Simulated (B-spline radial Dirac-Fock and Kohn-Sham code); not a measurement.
Neutral francium. The calculation used Dirac partial waves in the static Dirac–Fock field with Furness–McCarthy exchange, no polarisation or absorption (a B-spline radial code).

A figure with this caption is to be made: «A map of the Sherman function for elastic electron scattering over angle and energy (one row an energy, not to scale).» What will it show?

The largest polarisation on this grid is S = 0.93 at 2.09 keV and 135°. At the highest energy, 70.5 keV, the extreme is −0.44 near 120°. The model is rough under about 200 eV.

The computed plot:

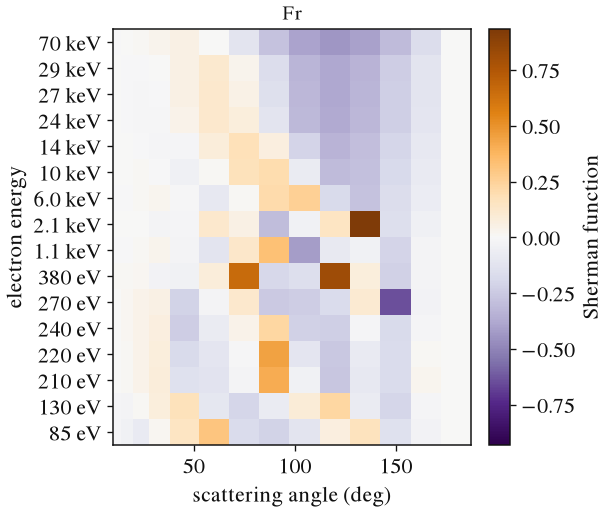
